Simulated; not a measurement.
# Molecular dynamics of GeHClF₂ (part 1 of 5)

GeHClF₂, computed with RKS PBE/def2-SVP.

It belongs to a series of runs on one base structure; here: dynamics from the highest image of the converged band. Figures and captions count atoms from 1; the log counts them from 0 in places.

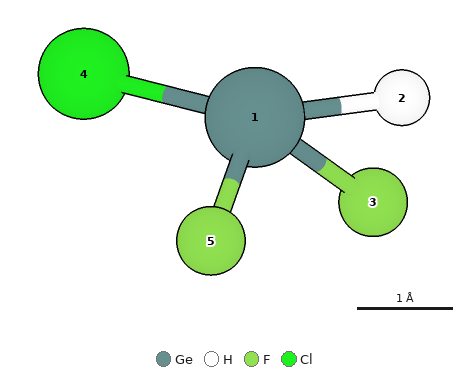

The structure as given in the input (ball-and-stick view, seen at a tilt; atoms are numbered from 1 in the order of the input). Sticks mark near contacts. Bond lengths as drawn: Cl–Ge 2.17 Å, F–Ge 1.75 to 1.97 Å and Ge–H 1.63 Å.

## Input
```yaml
crystal:
  periodic: [false, false, false]
  atoms:
    - { symbol: Ge, position_ang: [-0.233009, 0.050128, 0.350621] }
    - { symbol: H, position_ang: [0.9609, -0.024281, 1.452162] }
    - { symbol: F, position_ang: [1.73967, 0.004424, 0.30829] }
    - { symbol: Cl, position_ang: [-0.859624, 1.755944, -0.83265] }
    - { symbol: F, position_ang: [-0.668835, -1.345615, -0.613623] }
basis:
  gaussian: { orbitals: def2-SVP }
hamiltonian:
  xc: pbe
md:
  timestep: 0.5
  n_steps: 200
  ensemble: nve
  temperature: 300.0
  initial_velocities: maxwell_boltzmann
  seed: 2199
```

Run on 2 threads of AMD EPYC (Zen 3), 32 GiB of memory available, shared host.

Command:
```bash
dft run input.yaml --threads 2 --pin off --max-ram 3072MiB --backend cpu --events-out ev --progress --plain --runs-dir out
```

## What the program printed
```
Engine: dft, x86_64-unknown-linux-gnu
Functional definition: PBE
  parameter kappa = 0.804
  parameter beta = 0.06672455060314922
  exchange = pbe_x(kappa = kappa, mu = beta*pi^2/3)
  correlation = pbe_c(beta = beta)
900 factors; their error is unknown
mean field evaluation 1: about -74453.6413 eV, gradient 5.1e1 eV
mean field evaluation 2: about -74403.1139 eV, gradient 1.7e2 eV
mean field evaluation 4: about -74457.1833 eV, gradient 1.8e1 eV
mean field evaluation 8: about -74457.7765 eV, gradient 1.3e-1 eV
mean field evaluation 16: about -74457.7141 eV, gradient 8.8e-5 eV
mean field -74457.71410876 eV, -2736.2705242456 hartree, gradient 3.7e-5 eV, S^2 0.000000; 0 other end points of the search recorded, 0 dependent functions left out
the calculation of the forces begins
reference -74457.71413565 eV, -2736.2705252337 hartree; 34, 34 occupied and 49, 49 virtual orbitals, 900 factors
md step     0: t =     0.00 fs  T =   300.0 K  F+E_penalty+E_count = -74457.71410876 eV  E_kin = 0.116334 eV  conserved = -74457.59777476 eV  (27 SCF iters)
these checks for a lower state are left out or cut short: starts, cluster_reference, orbital_swaps, neighbouring_geometries, increment
900 factors; their error is unknown
mean field -74457.71343734 eV, -2736.2704995715 hartree, gradient 1.2e-5 eV, S^2 0.000000; 0 other end points of the search recorded, 0 dependent functions left out
the calculation of the forces begins
reference -74457.71346423 eV, -2736.2705005595 hartree; 34, 34 occupied and 49, 49 virtual orbitals, 900 factors
md step     1: t =     0.50 fs  T =   298.3 K  F+E_penalty+E_count = -74457.71343734 eV  E_kin = 0.115664 eV  conserved = -74457.59777329 eV  (31 SCF iters)
[... from here on the SCF iterations and repeated set-up lines of each step are left out, up to the last step ...]
md step     2: t =     1.00 fs  T =   293.2 K  F+E_penalty+E_count = -74457.71146898 eV  E_kin = 0.113706 eV  conserved = -74457.59776279 eV  (31 SCF iters)
md step     3: t =     1.50 fs  T =   285.3 K  F+E_penalty+E_count = -74457.70837946 eV  E_kin = 0.110637 eV  conserved = -74457.59774247 eV  (31 SCF iters)
md step     4: t =     2.00 fs  T =   275.3 K  F+E_penalty+E_count = -74457.70447965 eV  E_kin = 0.106762 eV  conserved = -74457.59771722 eV  (31 SCF iters)
md step     5: t =     2.50 fs  T =   264.3 K  F+E_penalty+E_count = -74457.70017470 eV  E_kin = 0.102486 eV  conserved = -74457.59768880 eV  (31 SCF iters)
md step     6: t =     3.00 fs  T =   253.4 K  F+E_penalty+E_count = -74457.69591874 eV  E_kin = 0.098258 eV  conserved = -74457.59766120 eV  (31 SCF iters)
md step     7: t =     3.50 fs  T =   243.7 K  F+E_penalty+E_count = -74457.69215034 eV  E_kin = 0.094512 eV  conserved = -74457.59763853 eV  (31 SCF iters)
md step     8: t =     4.00 fs  T =   236.2 K  F+E_penalty+E_count = -74457.68922763 eV  E_kin = 0.091603 eV  conserved = -74457.59762450 eV  (31 SCF iters)
md step     9: t =     4.50 fs  T =   231.4 K  F+E_penalty+E_count = -74457.68737279 eV  E_kin = 0.089752 eV  conserved = -74457.59762119 eV  (23 SCF iters)
md step    10: t =     5.00 fs  T =   229.5 K  F+E_penalty+E_count = -74457.68663876 eV  E_kin = 0.089010 eV  conserved = -74457.59762895 eV  (31 SCF iters)
md step    11: t =     5.50 fs  T =   230.2 K  F+E_penalty+E_count = -74457.68690405 eV  E_kin = 0.089258 eV  conserved = -74457.59764610 eV  (31 SCF iters)
md step    12: t =     6.00 fs  T =   232.7 K  F+E_penalty+E_count = -74457.68789738 eV  E_kin = 0.090228 eV  conserved = -74457.59766964 eV  (31 SCF iters)
md step    13: t =     6.50 fs  T =   236.1 K  F+E_penalty+E_count = -74457.68924586 eV  E_kin = 0.091550 eV  conserved = -74457.59769549 eV  (31 SCF iters)
md step    14: t =     7.00 fs  T =   239.4 K  F+E_penalty+E_count = -74457.69053739 eV  E_kin = 0.092818 eV  conserved = -74457.59771959 eV  (31 SCF iters)
md step    15: t =     7.50 fs  T =   241.5 K  F+E_penalty+E_count = -74457.69138598 eV  E_kin = 0.093646 eV  conserved = -74457.59774006 eV  (31 SCF iters)
md step    16: t =     8.00 fs  T =   241.7 K  F+E_penalty+E_count = -74457.69148022 eV  E_kin = 0.093729 eV  conserved = -74457.59775147 eV  (31 SCF iters)
md step    17: t =     8.50 fs  T =   239.5 K  F+E_penalty+E_count = -74457.69063019 eV  E_kin = 0.092876 eV  conserved = -74457.59775438 eV  (28 SCF iters)
md step    18: t =     9.00 fs  T =   234.7 K  F+E_penalty+E_count = -74457.68877847 eV  E_kin = 0.091029 eV  conserved = -74457.59774927 eV  (31 SCF iters)
md step    19: t =     9.50 fs  T =   227.6 K  F+E_penalty+E_count = -74457.68599862 eV  E_kin = 0.088262 eV  conserved = -74457.59773684 eV  (31 SCF iters)
md step    20: t =    10.00 fs  T =   218.6 K  F+E_penalty+E_count = -74457.68247860 eV  E_kin = 0.084759 eV  conserved = -74457.59771911 eV  (31 SCF iters)
md step    21: t =    10.50 fs  T =   208.3 K  F+E_penalty+E_count = -74457.67849124 eV  E_kin = 0.080793 eV  conserved = -74457.59769849 eV  (31 SCF iters)
md step    22: t =    11.00 fs  T =   197.7 K  F+E_penalty+E_count = -74457.67435928 eV  E_kin = 0.076682 eV  conserved = -74457.59767696 eV  (31 SCF iters)
md step    23: t =    11.50 fs  T =   187.6 K  F+E_penalty+E_count = -74457.67042083 eV  E_kin = 0.072764 eV  conserved = -74457.59765669 eV  (31 SCF iters)
md step    24: t =    12.00 fs  T =   178.9 K  F+E_penalty+E_count = -74457.66699580 eV  E_kin = 0.069356 eV  conserved = -74457.59763943 eV  (24 SCF iters)
md step    25: t =    12.50 fs  T =   172.1 K  F+E_penalty+E_count = -74457.66435772 eV  E_kin = 0.066731 eV  conserved = -74457.59762655 eV  (24 SCF iters)
md step    26: t =    13.00 fs  T =   167.9 K  F+E_penalty+E_count = -74457.66271148 eV  E_kin = 0.065092 eV  conserved = -74457.59761903 eV  (23 SCF iters)
md step    27: t =    13.50 fs  T =   166.5 K  F+E_penalty+E_count = -74457.66217736 eV  E_kin = 0.064560 eV  conserved = -74457.59761735 eV  (23 SCF iters)
md step    28: t =    14.00 fs  T =   168.0 K  F+E_penalty+E_count = -74457.66278220 eV  E_kin = 0.065161 eV  conserved = -74457.59762170 eV  (24 SCF iters)
md step    29: t =    14.50 fs  T =   172.3 K  F+E_penalty+E_count = -74457.66445684 eV  E_kin = 0.066825 eV  conserved = -74457.59763182 eV  (21 SCF iters)
md step    30: t =    15.00 fs  T =   179.0 K  F+E_penalty+E_count = -74457.66704046 eV  E_kin = 0.069393 eV  conserved = -74457.59764705 eV  (24 SCF iters)
md step    31: t =    15.50 fs  T =   187.3 K  F+E_penalty+E_count = -74457.67029150 eV  E_kin = 0.072625 eV  conserved = -74457.59766622 eV  (32 SCF iters)
md step    32: t =    16.00 fs  T =   196.5 K  F+E_penalty+E_count = -74457.67390569 eV  E_kin = 0.076218 eV  conserved = -74457.59768803 eV  (32 SCF iters)
md step    33: t =    16.50 fs  T =   205.9 K  F+E_penalty+E_count = -74457.67753971 eV  E_kin = 0.079829 eV  conserved = -74457.59771042 eV  (32 SCF iters)
md step    34: t =    17.00 fs  T =   214.3 K  F+E_penalty+E_count = -74457.68084230 eV  E_kin = 0.083111 eV  conserved = -74457.59773148 eV  (32 SCF iters)
md step    35: t =    17.50 fs  T =   221.1 K  F+E_penalty+E_count = -74457.68348813 eV  E_kin = 0.085739 eV  conserved = -74457.59774874 eV  (32 SCF iters)
md step    36: t =    18.00 fs  T =   225.5 K  F+E_penalty+E_count = -74457.68521508 eV  E_kin = 0.087455 eV  conserved = -74457.59775961 eV  (32 SCF iters)
md step    37: t =    18.50 fs  T =   227.2 K  F+E_penalty+E_count = -74457.68586091 eV  E_kin = 0.088098 eV  conserved = -74457.59776284 eV  (28 SCF iters)
md step    38: t =    19.00 fs  T =   226.0 K  F+E_penalty+E_count = -74457.68538911 eV  E_kin = 0.087634 eV  conserved = -74457.59775554 eV  (31 SCF iters)
md step    39: t =    19.50 fs  T =   222.2 K  F+E_penalty+E_count = -74457.68391313 eV  E_kin = 0.086173 eV  conserved = -74457.59774033 eV  (31 SCF iters)
md step    40: t =    20.00 fs  T =   216.5 K  F+E_penalty+E_count = -74457.68168810 eV  E_kin = 0.083971 eV  conserved = -74457.59771711 eV  (31 SCF iters)
md step    41: t =    20.50 fs  T =   209.9 K  F+E_penalty+E_count = -74457.67909478 eV  E_kin = 0.081406 eV  conserved = -74457.59768848 eV  (31 SCF iters)
md step    42: t =    21.00 fs  T =   203.6 K  F+E_penalty+E_count = -74457.67659577 eV  E_kin = 0.078938 eV  conserved = -74457.59765827 eV  (31 SCF iters)
md step    43: t =    21.50 fs  T =   198.7 K  F+E_penalty+E_count = -74457.67467502 eV  E_kin = 0.077044 eV  conserved = -74457.59763089 eV  (31 SCF iters)
md step    44: t =    22.00 fs  T =   196.4 K  F+E_penalty+E_count = -74457.67376850 eV  E_kin = 0.076158 eV  conserved = -74457.59761058 eV  (30 SCF iters)
md step    45: t =    22.50 fs  T =   197.5 K  F+E_penalty+E_count = -74457.67419845 eV  E_kin = 0.076598 eV  conserved = -74457.59760052 eV  (30 SCF iters)
md step    46: t =    23.00 fs  T =   202.5 K  F+E_penalty+E_count = -74457.67612472 eV  E_kin = 0.078523 eV  conserved = -74457.59760196 eV  (30 SCF iters)
md step    47: t =    23.50 fs  T =   211.2 K  F+E_penalty+E_count = -74457.67952456 eV  E_kin = 0.081911 eV  conserved = -74457.59761369 eV  (30 SCF iters)
md step    48: t =    24.00 fs  T =   223.3 K  F+E_penalty+E_count = -74457.68420777 eV  E_kin = 0.086574 eV  conserved = -74457.59763365 eV  (30 SCF iters)
md step    49: t =    24.50 fs  T =   237.8 K  F+E_penalty+E_count = -74457.68985966 eV  E_kin = 0.092203 eV  conserved = -74457.59765710 eV  (30 SCF iters)
md step    50: t =    25.00 fs  T =   253.8 K  F+E_penalty+E_count = -74457.69611047 eV  E_kin = 0.098431 eV  conserved = -74457.59767919 eV  (29 SCF iters)
md step    51: t =    25.50 fs  T =   270.6 K  F+E_penalty+E_count = -74457.70261157 eV  E_kin = 0.104916 eV  conserved = -74457.59769541 eV  (29 SCF iters)
md step    52: t =    26.00 fs  T =   287.3 K  F+E_penalty+E_count = -74457.70910678 eV  E_kin = 0.111404 eV  conserved = -74457.59770244 eV  (29 SCF iters)
md step    53: t =    26.50 fs  T =   303.8 K  F+E_penalty+E_count = -74457.71548667 eV  E_kin = 0.117788 eV  conserved = -74457.59769828 eV  (29 SCF iters)
md step    54: t =    27.00 fs  T =   320.1 K  F+E_penalty+E_count = -74457.72182031 eV  E_kin = 0.124138 eV  conserved = -74457.59768262 eV  (29 SCF iters)
md step    55: t =    27.50 fs  T =   337.1 K  F+E_penalty+E_count = -74457.72836393 eV  E_kin = 0.130706 eV  conserved = -74457.59765813 eV  (29 SCF iters)
md step    56: t =    28.00 fs  T =   355.7 K  F+E_penalty+E_count = -74457.73554097 eV  E_kin = 0.137917 eV  conserved = -74457.59762349 eV  (28 SCF iters)
md step    57: t =    28.50 fs  T =   377.4 K  F+E_penalty+E_count = -74457.74392304 eV  E_kin = 0.146340 eV  conserved = -74457.59758285 eV  (27 SCF iters)
md step    58: t =    29.00 fs  T =   404.0 K  F+E_penalty+E_count = -74457.75418521 eV  E_kin = 0.156647 eV  conserved = -74457.59753857 eV  (27 SCF iters)
md step    59: t =    29.50 fs  T =   437.3 K  F+E_penalty+E_count = -74457.76706770 eV  E_kin = 0.169574 eV  conserved = -74457.59749327 eV  (27 SCF iters)
md step    60: t =    30.00 fs  T =   479.4 K  F+E_penalty+E_count = -74457.78333539 eV  E_kin = 0.185886 eV  conserved = -74457.59744908 eV  (27 SCF iters)
md step    61: t =    30.50 fs  T =   532.1 K  F+E_penalty+E_count = -74457.80374250 eV  E_kin = 0.206335 eV  conserved = -74457.59740798 eV  (27 SCF iters)
md step    62: t =    31.00 fs  T =   597.3 K  F+E_penalty+E_count = -74457.82900142 eV  E_kin = 0.231630 eV  conserved = -74457.59737157 eV  (27 SCF iters)
md step    63: t =    31.50 fs  T =   676.7 K  F+E_penalty+E_count = -74457.85975759 eV  E_kin = 0.262416 eV  conserved = -74457.59734116 eV  (27 SCF iters)
md step    64: t =    32.00 fs  T =   771.7 K  F+E_penalty+E_count = -74457.89656930 eV  E_kin = 0.299252 eV  conserved = -74457.59731754 eV  (27 SCF iters)
md step    65: t =    32.50 fs  T =   883.5 K  F+E_penalty+E_count = -74457.93989348 eV  E_kin = 0.342592 eV  conserved = -74457.59730147 eV  (27 SCF iters)
md step    66: t =    33.00 fs  T =  1012.9 K  F+E_penalty+E_count = -74457.99007541 eV  E_kin = 0.392782 eV  conserved = -74457.59729342 eV  (27 SCF iters)
md step    67: t =    33.50 fs  T =  1160.6 K  F+E_penalty+E_count = -74458.04734092 eV  E_kin = 0.450049 eV  conserved = -74457.59729221 eV  (27 SCF iters)
md step    68: t =    34.00 fs  T =  1326.8 K  F+E_penalty+E_count = -74458.11179847 eV  E_kin = 0.514497 eV  conserved = -74457.59730143 eV  (27 SCF iters)
md step    69: t =    34.50 fs  T =  1511.4 K  F+E_penalty+E_count = -74458.18342538 eV  E_kin = 0.586105 eV  conserved = -74457.59732023 eV  (27 SCF iters)
md step    70: t =    35.00 fs  T =  1714.2 K  F+E_penalty+E_count = -74458.26206499 eV  E_kin = 0.664715 eV  conserved = -74457.59735027 eV  (26 SCF iters)
md step    71: t =    35.50 fs  T =  1934.1 K  F+E_penalty+E_count = -74458.34740329 eV  E_kin = 0.750008 eV  conserved = -74457.59739522 eV  (26 SCF iters)
md step    72: t =    36.00 fs  T =  2169.9 K  F+E_penalty+E_count = -74458.43892190 eV  E_kin = 0.841461 eV  conserved = -74457.59746078 eV  (26 SCF iters)
md step    73: t =    36.50 fs  T =  2419.6 K  F+E_penalty+E_count = -74458.53582541 eV  E_kin = 0.938272 eV  conserved = -74457.59755316 eV  (26 SCF iters)
md step    74: t =    37.00 fs  T =  2680.1 K  F+E_penalty+E_count = -74458.63695745 eV  E_kin = 1.039279 eV  conserved = -74457.59767823 eV  (26 SCF iters)
md step    75: t =    37.50 fs  T =  2947.2 K  F+E_penalty+E_count = -74458.74072032 eV  E_kin = 1.142879 eV  conserved = -74457.59784092 eV  (26 SCF iters)
md step    76: t =    38.00 fs  T =  3215.7 K  F+E_penalty+E_count = -74458.84502333 eV  E_kin = 1.246984 eV  conserved = -74457.59803901 eV  (26 SCF iters)
md step    77: t =    38.50 fs  T =  3478.9 K  F+E_penalty+E_count = -74458.94731635 eV  E_kin = 1.349052 eV  conserved = -74457.59826477 eV  (26 SCF iters)
md step    78: t =    39.00 fs  T =  3729.5 K  F+E_penalty+E_count = -74459.04471029 eV  E_kin = 1.446207 eV  conserved = -74457.59850321 eV  (28 SCF iters)
md step    79: t =    39.50 fs  T =  3959.6 K  F+E_penalty+E_count = -74459.13419728 eV  E_kin = 1.535465 eV  conserved = -74457.59873181 eV  (26 SCF iters)
md step    80: t =    40.00 fs  T =  4162.2 K  F+E_penalty+E_count = -74459.21295512 eV  E_kin = 1.614025 eV  conserved = -74457.59893051 eV  (26 SCF iters)
md step    81: t =    40.50 fs  T =  4331.2 K  F+E_penalty+E_count = -74459.27863415 eV  E_kin = 1.679553 eV  conserved = -74457.59908070 eV  (26 SCF iters)
md step    82: t =    41.00 fs  T =  4462.4 K  F+E_penalty+E_count = -74459.32959854 eV  E_kin = 1.730426 eV  conserved = -74457.59917224 eV  (26 SCF iters)
md step    83: t =    41.50 fs  T =  4553.8 K  F+E_penalty+E_count = -74459.36505984 eV  E_kin = 1.765856 eV  conserved = -74457.59920352 eV  (26 SCF iters)
md step    84: t =    42.00 fs  T =  4605.4 K  F+E_penalty+E_count = -74459.38507785 eV  E_kin = 1.785897 eV  conserved = -74457.59918064 eV  (26 SCF iters)
md step    85: t =    42.50 fs  T =  4619.5 K  F+E_penalty+E_count = -74459.39045596 eV  E_kin = 1.791340 eV  conserved = -74457.59911586 eV  (26 SCF iters)
md step    86: t =    43.00 fs  T =  4599.4 K  F+E_penalty+E_count = -74459.38256093 eV  E_kin = 1.783538 eV  conserved = -74457.59902277 eV  (26 SCF iters)
md step    87: t =    43.50 fs  T =  4549.5 K  F+E_penalty+E_count = -74459.36312053 eV  E_kin = 1.764206 eV  conserved = -74457.59891460 eV  (26 SCF iters)
md step    88: t =    44.00 fs  T =  4474.8 K  F+E_penalty+E_count = -74459.33403069 eV  E_kin = 1.735227 eV  conserved = -74457.59880325 eV  (26 SCF iters)
md step    89: t =    44.50 fs  T =  4380.0 K  F+E_penalty+E_count = -74459.29718967 eV  E_kin = 1.698494 eV  conserved = -74457.59869593 eV  (26 SCF iters)
md step    90: t =    45.00 fs  T =  4269.9 K  F+E_penalty+E_count = -74459.25438462 eV  E_kin = 1.655786 eV  conserved = -74457.59859840 eV  (26 SCF iters)
md step    91: t =    45.50 fs  T =  4148.5 K  F+E_penalty+E_count = -74459.20721322 eV  E_kin = 1.608699 eV  conserved = -74457.59851430 eV  (26 SCF iters)
md step    92: t =    46.00 fs  T =  4019.3 K  F+E_penalty+E_count = -74459.15703958 eV  E_kin = 1.558596 eV  conserved = -74457.59844404 eV  (26 SCF iters)
md step    93: t =    46.50 fs  T =  3885.2 K  F+E_penalty+E_count = -74459.10498212 eV  E_kin = 1.506594 eV  conserved = -74457.59838819 eV  (25 SCF iters)
md step    94: t =    47.00 fs  T =  3748.4 K  F+E_penalty+E_count = -74459.05191376 eV  E_kin = 1.453567 eV  conserved = -74457.59834650 eV  (26 SCF iters)
md step    95: t =    47.50 fs  T =  3610.7 K  F+E_penalty+E_count = -74458.99847204 eV  E_kin = 1.400154 eV  conserved = -74457.59831767 eV  (26 SCF iters)
md step    96: t =    48.00 fs  T =  3473.0 K  F+E_penalty+E_count = -74458.94507361 eV  E_kin = 1.346772 eV  conserved = -74457.59830114 eV  (26 SCF iters)
md step    97: t =    48.50 fs  T =  3336.0 K  F+E_penalty+E_count = -74458.89192608 eV  E_kin = 1.293629 eV  conserved = -74457.59829682 eV  (26 SCF iters)
md step    98: t =    49.00 fs  T =  3199.6 K  F+E_penalty+E_count = -74458.83903495 eV  E_kin = 1.240731 eV  conserved = -74457.59830440 eV  (26 SCF iters)
md step    99: t =    49.50 fs  T =  3063.3 K  F+E_penalty+E_count = -74458.78620372 eV  E_kin = 1.187880 eV  conserved = -74457.59832401 eV  (26 SCF iters)
md step   100: t =    50.00 fs  T =  2926.1 K  F+E_penalty+E_count = -74458.73302835 eV  E_kin = 1.134672 eV  conserved = -74457.59835666 eV  (27 SCF iters)
md step   101: t =    50.50 fs  T =  2786.3 K  F+E_penalty+E_count = -74458.67888720 eV  E_kin = 1.080484 eV  conserved = -74457.59840316 eV  (26 SCF iters)
md step   102: t =    51.00 fs  T =  2641.9 K  F+E_penalty+E_count = -74458.62293525 eV  E_kin = 1.024473 eV  conserved = -74457.59846251 eV  (25 SCF iters)
md step   103: t =    51.50 fs  T =  2490.0 K  F+E_penalty+E_count = -74458.56411998 eV  E_kin = 0.965587 eV  conserved = -74457.59853297 eV  (25 SCF iters)
md step   104: t =    52.00 fs  T =  2327.7 K  F+E_penalty+E_count = -74458.50122925 eV  E_kin = 0.902622 eV  conserved = -74457.59860711 eV  (26 SCF iters)
md step   105: t =    52.50 fs  T =  2151.6 K  F+E_penalty+E_count = -74458.43300934 eV  E_kin = 0.834337 eV  conserved = -74457.59867276 eV  (26 SCF iters)
md step   106: t =    53.00 fs  T =  1959.0 K  F+E_penalty+E_count = -74458.35836681 eV  E_kin = 0.759657 eV  conserved = -74457.59870931 eV  (26 SCF iters)
md step   107: t =    53.50 fs  T =  1748.4 K  F+E_penalty+E_count = -74458.27668882 eV  E_kin = 0.677996 eV  conserved = -74457.59869275 eV  (26 SCF iters)
md step   108: t =    54.00 fs  T =  1520.6 K  F+E_penalty+E_count = -74458.18825261 eV  E_kin = 0.589661 eV  conserved = -74457.59859179 eV  (26 SCF iters)
md step   109: t =    54.50 fs  T =  1279.9 K  F+E_penalty+E_count = -74458.09468615 eV  E_kin = 0.496304 eV  conserved = -74457.59838221 eV  (25 SCF iters)
md step   110: t =    55.00 fs  T =  1034.8 K  F+E_penalty+E_count = -74457.99933498 eV  E_kin = 0.401279 eV  conserved = -74457.59805568 eV  (26 SCF iters)
md step   111: t =    55.50 fs  T =   798.7 K  F+E_penalty+E_count = -74457.90735609 eV  E_kin = 0.309719 eV  conserved = -74457.59763678 eV  (26 SCF iters)
md step   112: t =    56.00 fs  T =   588.3 K  F+E_penalty+E_count = -74457.82531396 eV  E_kin = 0.228125 eV  conserved = -74457.59718905 eV  (25 SCF iters)
md step   113: t =    56.50 fs  T =   421.3 K  F+E_penalty+E_count = -74457.76019385 eV  E_kin = 0.163391 eV  conserved = -74457.59680303 eV  (25 SCF iters)
md step   114: t =    57.00 fs  T =   313.1 K  F+E_penalty+E_count = -74457.71799505 eV  E_kin = 0.121422 eV  conserved = -74457.59657257 eV  (25 SCF iters)
```

The PBE/def2-SVP dynamics run behind this (5 atoms in its input) took 2.7 min of wall time on 2 threads of AMD EPYC 7R43 (Zen 3). The machine was shared, so the time is rough. The program was a development build.
